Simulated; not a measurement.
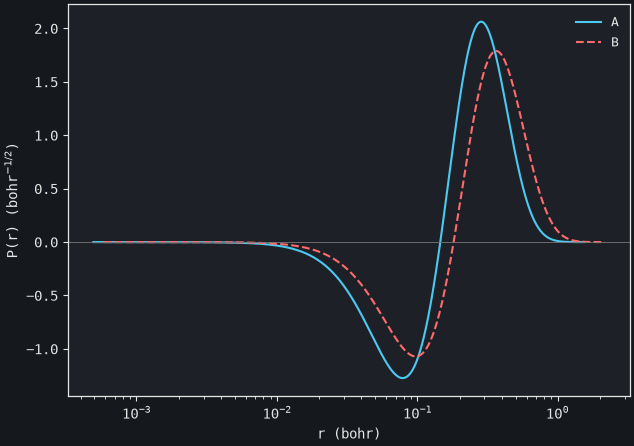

Two nuclei with the same 62 electrons, [Kr] 4d10 4f14 5s2, were computed: No⁴⁰⁺; Rn²⁴⁺. Computed with the in-house radial solver: Dirac Kohn-Sham, PBEsol, spin-unpolarised, spherical densities, finite nucleus.

The plot shows P(r) = r R(r) of the 4d5/2 orbital in both runs (large components where relativistic).

Q: Which curve belongs to which run?

Answer: A is No⁴⁰⁺ (⟨r⟩ = 0.302 bohr, eigenvalue −2355 eV); B is Rn²⁴⁺ (⟨r⟩ = 0.396 bohr, eigenvalue −1090 eV). The larger nuclear charge pulls the orbital in.

Cost: of two timed runs behind this, the shorter needed 0.11 s of wall time and the longer 0.12 s, on one thread of Intel Xeon Platinum 8375C. The hosts were shared, so the times are rough.
